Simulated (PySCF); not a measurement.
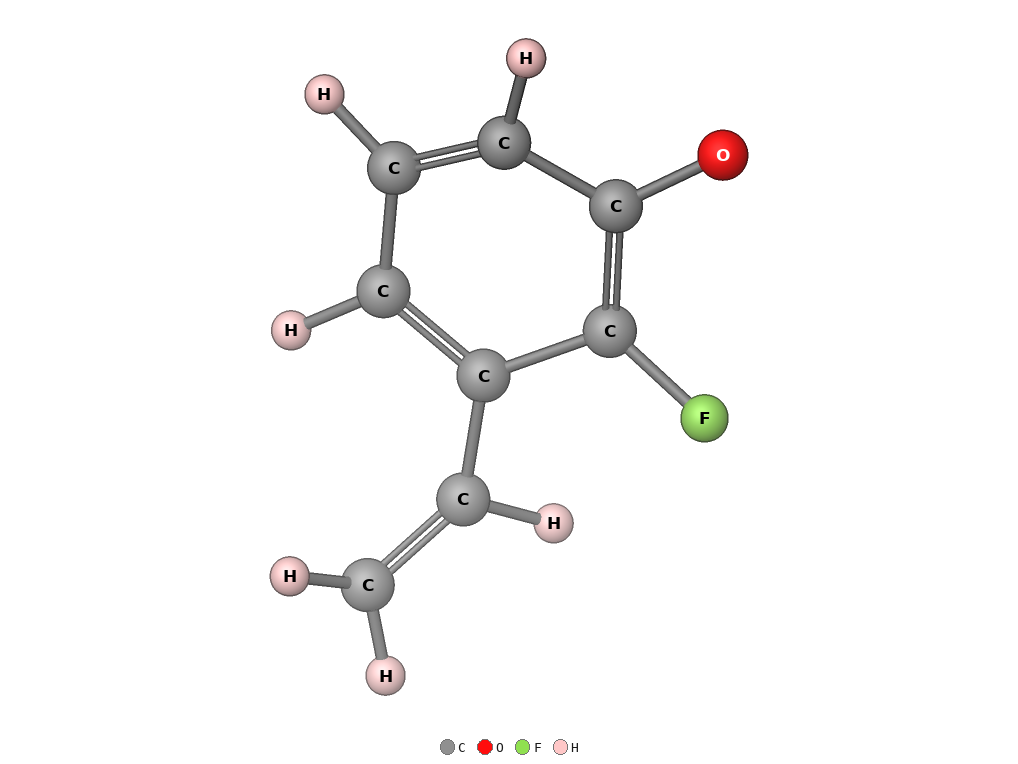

Orthographic view. Atoms fade into the background with distance from the viewer. The species has charge −1 and is a spin singlet. Geometry: a frame of a GFN2-xTB molecular-dynamics simulation, not a minimum.

Write the InChI string.

Answer. InChI=1S/C8H7FO/c1-2-6-4-3-5-7(10)8(6)9/h2-5,10H,1H2/p-1

Cost: the PBE0/pcSseg-1 NMR shielding run behind this (16 atoms in its input) took 76 s (wall time) on one thread (processor not recorded).
